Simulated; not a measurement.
**CH$_{6}$AlO: molecular dynamics (part 1 of 4)**

CH$_{6}$AlO, multiplicity 2, computed with UKS PBE0/def2-SVP.

It belongs to a series of runs on one base structure; here: dynamics from the highest image of the converged band.

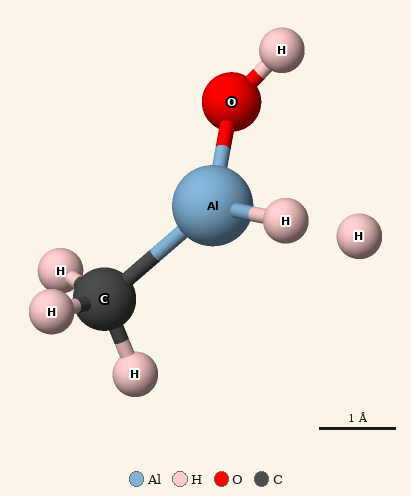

**Figure 1.** The structure as given in the input (ball-and-stick view, seen at a tilt). Sticks mark near contacts.

## Input file
```yaml
crystal:
  periodic: [false, false, false]
  atoms:
    - { symbol: Al, position_ang: [-0.080818, -0.152716, -0.091591] }
    - { symbol: H, position_ang: [0.066472, -0.081219, 1.523007] }
    - { symbol: O, position_ang: [1.327315, -0.404977, -1.02384] }
    - { symbol: H, position_ang: [2.217359, -0.509618, -0.685548] }
    - { symbol: C, position_ang: [-1.77159, 0.029273, -1.036007] }
    - { symbol: H, position_ang: [-2.454928, -0.800685, -0.788676] }
    - { symbol: H, position_ang: [-2.292097, 0.959292, -0.752503] }
    - { symbol: H, position_ang: [-1.625627, 0.034942, -2.127458] }
    - { symbol: H, position_ang: [0.210116, -0.026192, 3.132019] }
magnetization:
  spin_polarized: true
  initial_magnetization: 1
basis:
  gaussian: { orbitals: def2-SVP }
hamiltonian:
  xc: pbe0
md:
  timestep: 0.5
  n_steps: 200
  ensemble: nve
  temperature: 100.0
  initial_velocities: maxwell_boltzmann
  seed: 10778
```

Launched with:
```bash
dft run input.yaml --threads 2 --pin off --max-ram 3072MiB --backend cpu --events-out ev --progress --plain --runs-dir out
```

## Output
```
Engine: dft, aarch64-unknown-linux-gnu
Functional definition: PBE0
  parameter a = 0.25
  parameter kappa = 0.804
  parameter beta = 0.06672455060314922
  exchange = (1 - a)*pbe_x(kappa = kappa, mu = beta*pi^2/3) + a*exact_x
  correlation = pbe_c(beta = beta)
795 factors; integrals over basis functions are off by at most 5.8e-4 eV
mean field evaluation 1: about -9757.3873 eV, gradient 4.6e1 eV
mean field evaluation 2: about -9739.0293 eV, gradient 7.9e1 eV
mean field evaluation 4: about -9766.1420 eV, gradient 4.3e0 eV
mean field evaluation 8: about -9766.2481 eV, gradient 1.2e-1 eV
mean field evaluation 16: about -9766.2485 eV, gradient 6.9e-5 eV
mean field -9766.24847583 eV, -358.9030116859 hartree, gradient 2.0e-5 eV, S^2 0.753126; 0 other end points of the search recorded, 0 dependent functions left out
the calculation of the forces begins
reference -9766.24850864 eV, -358.9030128916 hartree; 17, 16 occupied and 59, 60 virtual orbitals, 795 factors
md step     0: t =     0.00 fs  T =   100.0 K  F+E_penalty+E_count = -9766.24847583 eV  E_kin = 0.090482 eV  conserved = -9766.15799383 eV  (28 SCF iters)
these checks for a lower state are left out or cut short: starts, cluster_reference, orbital_swaps, neighbouring_geometries, increment
795 factors; integrals over basis functions are off by at most 5.7e-4 eV
mean field -9766.24631353 eV, -358.9029322228 hartree, gradient 1.0e-5 eV, S^2 0.753153; 0 other end points of the search recorded, 0 dependent functions left out
the calculation of the forces begins
reference -9766.24634633 eV, -358.9029334283 hartree; 17, 16 occupied and 59, 60 virtual orbitals, 795 factors
md step     1: t =     0.50 fs  T =    97.7 K  F+E_penalty+E_count = -9766.24631353 eV  E_kin = 0.088367 eV  conserved = -9766.15794609 eV  (25 SCF iters)
[... from here on the SCF iterations and repeated set-up lines of each step are left out, up to the last step ...]
md step     2: t =     1.00 fs  T =    91.3 K  F+E_penalty+E_count = -9766.24047299 eV  E_kin = 0.082637 eV  conserved = -9766.15783578 eV  (25 SCF iters)
md step     3: t =     1.50 fs  T =    82.8 K  F+E_penalty+E_count = -9766.23265966 eV  E_kin = 0.074959 eV  conserved = -9766.15770037 eV  (25 SCF iters)
md step     4: t =     2.00 fs  T =    74.5 K  F+E_penalty+E_count = -9766.22498840 eV  E_kin = 0.067408 eV  conserved = -9766.15758075 eV  (24 SCF iters)
md step     5: t =     2.50 fs  T =    68.3 K  F+E_penalty+E_count = -9766.21933907 eV  E_kin = 0.061830 eV  conserved = -9766.15750956 eV  (24 SCF iters)
md step     6: t =     3.00 fs  T =    65.6 K  F+E_penalty+E_count = -9766.21683447 eV  E_kin = 0.059330 eV  conserved = -9766.15750418 eV  (24 SCF iters)
md step     7: t =     3.50 fs  T =    66.3 K  F+E_penalty+E_count = -9766.21756240 eV  E_kin = 0.059999 eV  conserved = -9766.15756334 eV  (25 SCF iters)
md step     8: t =     4.00 fs  T =    69.5 K  F+E_penalty+E_count = -9766.22059463 eV  E_kin = 0.062926 eV  conserved = -9766.15766839 eV  (25 SCF iters)
md step     9: t =     4.50 fs  T =    73.5 K  F+E_penalty+E_count = -9766.22428473 eV  E_kin = 0.066497 eV  conserved = -9766.15778791 eV  (25 SCF iters)
md step    10: t =     5.00 fs  T =    76.1 K  F+E_penalty+E_count = -9766.22677024 eV  E_kin = 0.068886 eV  conserved = -9766.15788473 eV  (25 SCF iters)
md step    11: t =     5.50 fs  T =    75.9 K  F+E_penalty+E_count = -9766.22656219 eV  E_kin = 0.068637 eV  conserved = -9766.15792521 eV  (25 SCF iters)
md step    12: t =     6.00 fs  T =    72.0 K  F+E_penalty+E_count = -9766.22307071 eV  E_kin = 0.065181 eV  conserved = -9766.15789005 eV  (25 SCF iters)
md step    13: t =     6.50 fs  T =    65.3 K  F+E_penalty+E_count = -9766.21689608 eV  E_kin = 0.059112 eV  conserved = -9766.15778393 eV  (25 SCF iters)
md step    14: t =     7.00 fs  T =    57.6 K  F+E_penalty+E_count = -9766.20973706 eV  E_kin = 0.052097 eV  conserved = -9766.15763971 eV  (25 SCF iters)
md step    15: t =     7.50 fs  T =    51.2 K  F+E_penalty+E_count = -9766.20386602 eV  E_kin = 0.046356 eV  conserved = -9766.15751044 eV  (26 SCF iters)
md step    16: t =     8.00 fs  T =    48.5 K  F+E_penalty+E_count = -9766.20130157 eV  E_kin = 0.043852 eV  conserved = -9766.15744920 eV  (25 SCF iters)
md step    17: t =     8.50 fs  T =    50.3 K  F+E_penalty+E_count = -9766.20299294 eV  E_kin = 0.045509 eV  conserved = -9766.15748430 eV  (25 SCF iters)
md step    18: t =     9.00 fs  T =    56.1 K  F+E_penalty+E_count = -9766.20838982 eV  E_kin = 0.050786 eV  conserved = -9766.15760421 eV  (25 SCF iters)
md step    19: t =     9.50 fs  T =    63.9 K  F+E_penalty+E_count = -9766.21562105 eV  E_kin = 0.057859 eV  conserved = -9766.15776239 eV  (25 SCF iters)
md step    20: t =    10.00 fs  T =    71.1 K  F+E_penalty+E_count = -9766.22220921 eV  E_kin = 0.064310 eV  conserved = -9766.15789920 eV  (25 SCF iters)
md step    21: t =    10.50 fs  T =    75.2 K  F+E_penalty+E_count = -9766.22599133 eV  E_kin = 0.068023 eV  conserved = -9766.15796784 eV  (25 SCF iters)
md step    22: t =    11.00 fs  T =    75.0 K  F+E_penalty+E_count = -9766.22585169 eV  E_kin = 0.067901 eV  conserved = -9766.15795080 eV  (29 SCF iters)
md step    23: t =    11.50 fs  T =    70.9 K  F+E_penalty+E_count = -9766.22200901 eV  E_kin = 0.064147 eV  conserved = -9766.15786152 eV  (25 SCF iters)
md step    24: t =    12.00 fs  T =    64.2 K  F+E_penalty+E_count = -9766.21582127 eV  E_kin = 0.058086 eV  conserved = -9766.15773494 eV  (25 SCF iters)
md step    25: t =    12.50 fs  T =    57.1 K  F+E_penalty+E_count = -9766.20924977 eV  E_kin = 0.051637 eV  conserved = -9766.15761272 eV  (25 SCF iters)
md step    26: t =    13.00 fs  T =    51.6 K  F+E_penalty+E_count = -9766.20420596 eV  E_kin = 0.046676 eV  conserved = -9766.15753018 eV  (25 SCF iters)
md step    27: t =    13.50 fs  T =    49.2 K  F+E_penalty+E_count = -9766.20198965 eV  E_kin = 0.044482 eV  conserved = -9766.15750772 eV  (24 SCF iters)
md step    28: t =    14.00 fs  T =    50.2 K  F+E_penalty+E_count = -9766.20295933 eV  E_kin = 0.045412 eV  conserved = -9766.15754772 eV  (24 SCF iters)
md step    29: t =    14.50 fs  T =    54.0 K  F+E_penalty+E_count = -9766.20648816 eV  E_kin = 0.048852 eV  conserved = -9766.15763619 eV  (25 SCF iters)
md step    30: t =    15.00 fs  T =    59.1 K  F+E_penalty+E_count = -9766.21118501 eV  E_kin = 0.053438 eV  conserved = -9766.15774712 eV  (25 SCF iters)
md step    31: t =    15.50 fs  T =    63.5 K  F+E_penalty+E_count = -9766.21531173 eV  E_kin = 0.057464 eV  conserved = -9766.15784775 eV  (25 SCF iters)
md step    32: t =    16.00 fs  T =    65.6 K  F+E_penalty+E_count = -9766.21730417 eV  E_kin = 0.059398 eV  conserved = -9766.15790605 eV  (26 SCF iters)
md step    33: t =    16.50 fs  T =    64.5 K  F+E_penalty+E_count = -9766.21628017 eV  E_kin = 0.058381 eV  conserved = -9766.15789868 eV  (26 SCF iters)
md step    34: t =    17.00 fs  T =    60.3 K  F+E_penalty+E_count = -9766.21239886 eV  E_kin = 0.054578 eV  conserved = -9766.15782049 eV  (27 SCF iters)
md step    35: t =    17.50 fs  T =    54.4 K  F+E_penalty+E_count = -9766.20692546 eV  E_kin = 0.049234 eV  conserved = -9766.15769134 eV  (25 SCF iters)
md step    36: t =    18.00 fs  T =    49.0 K  F+E_penalty+E_count = -9766.20190504 eV  E_kin = 0.044351 eV  conserved = -9766.15755438 eV  (26 SCF iters)
md step    37: t =    18.50 fs  T =    46.4 K  F+E_penalty+E_count = -9766.19948167 eV  E_kin = 0.042019 eV  conserved = -9766.15746252 eV  (26 SCF iters)
md step    38: t =    19.00 fs  T =    48.2 K  F+E_penalty+E_count = -9766.20108219 eV  E_kin = 0.043627 eV  conserved = -9766.15745529 eV  (24 SCF iters)
md step    39: t =    19.50 fs  T =    54.5 K  F+E_penalty+E_count = -9766.20681401 eV  E_kin = 0.049275 eV  conserved = -9766.15753858 eV  (25 SCF iters)
md step    40: t =    20.00 fs  T =    63.8 K  F+E_penalty+E_count = -9766.21538046 eV  E_kin = 0.057701 eV  conserved = -9766.15767979 eV  (25 SCF iters)
md step    41: t =    20.50 fs  T =    73.8 K  F+E_penalty+E_count = -9766.22458225 eV  E_kin = 0.066760 eV  conserved = -9766.15782262 eV  (25 SCF iters)
md step    42: t =    21.00 fs  T =    82.1 K  F+E_penalty+E_count = -9766.23218164 eV  E_kin = 0.074268 eV  conserved = -9766.15791333 eV  (25 SCF iters)
md step    43: t =    21.50 fs  T =    87.1 K  F+E_penalty+E_count = -9766.23673676 eV  E_kin = 0.078814 eV  conserved = -9766.15792239 eV  (25 SCF iters)
md step    44: t =    22.00 fs  T =    88.7 K  F+E_penalty+E_count = -9766.23806694 eV  E_kin = 0.080214 eV  conserved = -9766.15785329 eV  (25 SCF iters)
md step    45: t =    22.50 fs  T =    87.8 K  F+E_penalty+E_count = -9766.23721212 eV  E_kin = 0.079476 eV  conserved = -9766.15773591 eV  (26 SCF iters)
md step    46: t =    23.00 fs  T =    86.6 K  F+E_penalty+E_count = -9766.23597918 eV  E_kin = 0.078368 eV  conserved = -9766.15761127 eV  (29 SCF iters)
md step    47: t =    23.50 fs  T =    87.1 K  F+E_penalty+E_count = -9766.23630620 eV  E_kin = 0.078791 eV  conserved = -9766.15751547 eV  (27 SCF iters)
md step    48: t =    24.00 fs  T =    90.9 K  F+E_penalty+E_count = -9766.23969297 eV  E_kin = 0.082224 eV  conserved = -9766.15746914 eV  (26 SCF iters)
md step    49: t =    24.50 fs  T =    98.8 K  F+E_penalty+E_count = -9766.24686687 eV  E_kin = 0.089392 eV  conserved = -9766.15747445 eV  (27 SCF iters)
md step    50: t =    25.00 fs  T =   110.8 K  F+E_penalty+E_count = -9766.25773878 eV  E_kin = 0.100221 eV  conserved = -9766.15751798 eV  (25 SCF iters)
md step    51: t =    25.50 fs  T =   126.0 K  F+E_penalty+E_count = -9766.27161018 eV  E_kin = 0.114034 eV  conserved = -9766.15757621 eV  (27 SCF iters)
md step    52: t =    26.00 fs  T =   143.6 K  F+E_penalty+E_count = -9766.28754940 eV  E_kin = 0.129929 eV  conserved = -9766.15762064 eV  (26 SCF iters)
md step    53: t =    26.50 fs  T =   162.7 K  F+E_penalty+E_count = -9766.30485247 eV  E_kin = 0.147230 eV  conserved = -9766.15762281 eV  (27 SCF iters)
md step    54: t =    27.00 fs  T =   183.4 K  F+E_penalty+E_count = -9766.32350434 eV  E_kin = 0.165943 eV  conserved = -9766.15756135 eV  (28 SCF iters)
md step    55: t =    27.50 fs  T =   206.8 K  F+E_penalty+E_count = -9766.34452635 eV  E_kin = 0.187092 eV  conserved = -9766.15743386 eV  (27 SCF iters)
md step    56: t =    28.00 fs  T =   235.1 K  F+E_penalty+E_count = -9766.37002826 eV  E_kin = 0.212752 eV  conserved = -9766.15727644 eV  (28 SCF iters)
md step    57: t =    28.50 fs  T =   271.3 K  F+E_penalty+E_count = -9766.40268954 eV  E_kin = 0.245500 eV  conserved = -9766.15718979 eV  (28 SCF iters)
md step    58: t =    29.00 fs  T =   317.1 K  F+E_penalty+E_count = -9766.44430706 eV  E_kin = 0.286934 eV  conserved = -9766.15737306 eV  (27 SCF iters)
md step    59: t =    29.50 fs  T =   370.1 K  F+E_penalty+E_count = -9766.49299300 eV  E_kin = 0.334850 eV  conserved = -9766.15814349 eV  (47 SCF iters)
md step    60: t =    30.00 fs  T =   418.9 K  F+E_penalty+E_count = -9766.53892088 eV  E_kin = 0.379069 eV  conserved = -9766.15985186 eV  (49 SCF iters)
md step    61: t =    30.50 fs  T =   439.6 K  F+E_penalty+E_count = -9766.56024346 eV  E_kin = 0.397785 eV  conserved = -9766.16245867 eV  (30 SCF iters)
md step    62: t =    31.00 fs  T =   399.5 K  F+E_penalty+E_count = -9766.52598377 eV  E_kin = 0.361480 eV  conserved = -9766.16450400 eV  (31 SCF iters)
md step    63: t =    31.50 fs  T =   284.4 K  F+E_penalty+E_count = -9766.41991286 eV  E_kin = 0.257356 eV  conserved = -9766.16255660 eV  (29 SCF iters)
md step    64: t =    32.00 fs  T =   145.3 K  F+E_penalty+E_count = -9766.28688913 eV  E_kin = 0.131460 eV  conserved = -9766.15542937 eV  (28 SCF iters)
md step    65: t =    32.50 fs  T =    94.0 K  F+E_penalty+E_count = -9766.23635448 eV  E_kin = 0.085098 eV  conserved = -9766.15125689 eV  (27 SCF iters)
md step    66: t =    33.00 fs  T =   187.8 K  F+E_penalty+E_count = -9766.32658144 eV  E_kin = 0.169916 eV  conserved = -9766.15666518 eV  (29 SCF iters)
md step    67: t =    33.50 fs  T =   351.1 K  F+E_penalty+E_count = -9766.48117655 eV  E_kin = 0.317727 eV  conserved = -9766.16344934 eV  (29 SCF iters)
md step    68: t =    34.00 fs  T =   473.9 K  F+E_penalty+E_count = -9766.59356867 eV  E_kin = 0.428790 eV  conserved = -9766.16477835 eV  (29 SCF iters)
md step    69: t =    34.50 fs  T =   514.6 K  F+E_penalty+E_count = -9766.62820909 eV  E_kin = 0.465577 eV  conserved = -9766.16263211 eV  (29 SCF iters)
md step    70: t =    35.00 fs  T =   491.3 K  F+E_penalty+E_count = -9766.60474297 eV  E_kin = 0.444559 eV  conserved = -9766.16018394 eV  (29 SCF iters)
md step    71: t =    35.50 fs  T =   436.5 K  F+E_penalty+E_count = -9766.55356383 eV  E_kin = 0.394962 eV  conserved = -9766.15860217 eV  (29 SCF iters)
md step    72: t =    36.00 fs  T =   373.5 K  F+E_penalty+E_count = -9766.49582517 eV  E_kin = 0.337985 eV  conserved = -9766.15784021 eV  (28 SCF iters)
md step    73: t =    36.50 fs  T =   314.3 K  F+E_penalty+E_count = -9766.44197772 eV  E_kin = 0.284412 eV  conserved = -9766.15756616 eV  (28 SCF iters)
md step    74: t =    37.00 fs  T =   263.3 K  F+E_penalty+E_count = -9766.39575294 eV  E_kin = 0.238247 eV  conserved = -9766.15750590 eV  (28 SCF iters)
md step    75: t =    37.50 fs  T =   221.5 K  F+E_penalty+E_count = -9766.35791490 eV  E_kin = 0.200423 eV  conserved = -9766.15749157 eV  (27 SCF iters)
md step    76: t =    38.00 fs  T =   189.2 K  F+E_penalty+E_count = -9766.32866950 eV  E_kin = 0.171237 eV  conserved = -9766.15743242 eV  (27 SCF iters)
md step    77: t =    38.50 fs  T =   167.7 K  F+E_penalty+E_count = -9766.30899252 eV  E_kin = 0.151706 eV  conserved = -9766.15728641 eV  (27 SCF iters)
md step    78: t =    39.00 fs  T =   159.4 K  F+E_penalty+E_count = -9766.30123943 eV  E_kin = 0.144193 eV  conserved = -9766.15704608 eV  (27 SCF iters)
md step    79: t =    39.50 fs  T =   168.5 K  F+E_penalty+E_count = -9766.30923393 eV  E_kin = 0.152499 eV  conserved = -9766.15673458 eV  (28 SCF iters)
md step    80: t =    40.00 fs  T =   200.6 K  F+E_penalty+E_count = -9766.33789996 eV  E_kin = 0.181489 eV  conserved = -9766.15641101 eV  (28 SCF iters)
md step    81: t =    40.50 fs  T =   261.0 K  F+E_penalty+E_count = -9766.39236450 eV  E_kin = 0.236166 eV  conserved = -9766.15619842 eV  (28 SCF iters)
md step    82: t =    41.00 fs  T =   353.4 K  F+E_penalty+E_count = -9766.47613239 eV  E_kin = 0.319775 eV  conserved = -9766.15635691 eV  (28 SCF iters)
md step    83: t =    41.50 fs  T =   475.1 K  F+E_penalty+E_count = -9766.58730881 eV  E_kin = 0.429907 eV  conserved = -9766.15740139 eV  (28 SCF iters)
md step    84: t =    42.00 fs  T =   609.2 K  F+E_penalty+E_count = -9766.71136485 eV  E_kin = 0.551228 eV  conserved = -9766.16013712 eV  (28 SCF iters)
md step    85: t =    42.50 fs  T =   713.4 K  F+E_penalty+E_count = -9766.81066583 eV  E_kin = 0.645515 eV  conserved = -9766.16515120 eV  (28 SCF iters)
md step    86: t =    43.00 fs  T =   717.7 K  F+E_penalty+E_count = -9766.82015020 eV  E_kin = 0.649431 eV  conserved = -9766.17071897 eV  (28 SCF iters)
md step    87: t =    43.50 fs  T =   565.7 K  F+E_penalty+E_count = -9766.68126412 eV  E_kin = 0.511884 eV  conserved = -9766.16938050 eV  (28 SCF iters)
md step    88: t =    44.00 fs  T =   327.5 K  F+E_penalty+E_count = -9766.45064596 eV  E_kin = 0.296294 eV  conserved = -9766.15435195 eV  (28 SCF iters)
md step    89: t =    44.50 fs  T =   236.1 K  F+E_penalty+E_count = -9766.35859455 eV  E_kin = 0.213588 eV  conserved = -9766.14500648 eV  (26 SCF iters)
md step    90: t =    45.00 fs  T =   409.8 K  F+E_penalty+E_count = -9766.53000915 eV  E_kin = 0.370772 eV  conserved = -9766.15923699 eV  (28 SCF iters)
md step    91: t =    45.50 fs  T =   662.2 K  F+E_penalty+E_count = -9766.77050326 eV  E_kin = 0.599163 eV  conserved = -9766.17133976 eV  (28 SCF iters)
md step    92: t =    46.00 fs  T =   786.2 K  F+E_penalty+E_count = -9766.88141914 eV  E_kin = 0.711327 eV  conserved = -9766.17009190 eV  (28 SCF iters)
md step    93: t =    46.50 fs  T =   754.5 K  F+E_penalty+E_count = -9766.84704809 eV  E_kin = 0.682647 eV  conserved = -9766.16440099 eV  (28 SCF iters)
md step    94: t =    47.00 fs  T =   635.2 K  F+E_penalty+E_count = -9766.73473794 eV  E_kin = 0.574758 eV  conserved = -9766.15998033 eV  (28 SCF iters)
md step    95: t =    47.50 fs  T =   495.0 K  F+E_penalty+E_count = -9766.60553354 eV  E_kin = 0.447921 eV  conserved = -9766.15761217 eV  (29 SCF iters)
md step    96: t =    48.00 fs  T =   373.5 K  F+E_penalty+E_count = -9766.49452683 eV  E_kin = 0.337969 eV  conserved = -9766.15655827 eV  (30 SCF iters)
md step    97: t =    48.50 fs  T =   289.8 K  F+E_penalty+E_count = -9766.41826512 eV  E_kin = 0.262176 eV  conserved = -9766.15608910 eV  (28 SCF iters)
md step    98: t =    49.00 fs  T =   252.8 K  F+E_penalty+E_count = -9766.38452335 eV  E_kin = 0.228730 eV  conserved = -9766.15579290 eV  (28 SCF iters)
md step    99: t =    49.50 fs  T =   268.1 K  F+E_penalty+E_count = -9766.39817721 eV  E_kin = 0.242613 eV  conserved = -9766.15556457 eV  (29 SCF iters)
md step   100: t =    50.00 fs  T =   339.4 K  F+E_penalty+E_count = -9766.46270610 eV  E_kin = 0.307110 eV  conserved = -9766.15559641 eV  (29 SCF iters)
md step   101: t =    50.50 fs  T =   465.2 K  F+E_penalty+E_count = -9766.57731567 eV  E_kin = 0.420881 eV  conserved = -9766.15643448 eV  (29 SCF iters)
md step   102: t =    51.00 fs  T =   629.9 K  F+E_penalty+E_count = -9766.72898929 eV  E_kin = 0.569960 eV  conserved = -9766.15902960 eV  (28 SCF iters)
md step   103: t =    51.50 fs  T =   790.1 K  F+E_penalty+E_count = -9766.87938238 eV  E_kin = 0.714932 eV  conserved = -9766.16445047 eV  (28 SCF iters)
md step   104: t =    52.00 fs  T =   862.9 K  F+E_penalty+E_count = -9766.95292918 eV  E_kin = 0.780782 eV  conserved = -9766.17214765 eV  (27 SCF iters)
md step   105: t =    52.50 fs  T =   752.1 K  F+E_penalty+E_count = -9766.85570076 eV  E_kin = 0.680498 eV  conserved = -9766.17520253 eV  (26 SCF iters)
md step   106: t =    53.00 fs  T =   472.7 K  F+E_penalty+E_count = -9766.58815571 eV  E_kin = 0.427688 eV  conserved = -9766.16046748 eV  (26 SCF iters)
md step   107: t =    53.50 fs  T =   282.9 K  F+E_penalty+E_count = -9766.39761864 eV  E_kin = 0.256004 eV  conserved = -9766.14161483 eV  (26 SCF iters)
```

Timing: the PBE0/def2-SVP dynamics run behind this (9 atoms in its input) took 5.3 min of wall time on 2 threads of Arm Neoverse V2, with a peak memory of 0.19 GiB. The host was shared, so the time is rough. The program was a development build.
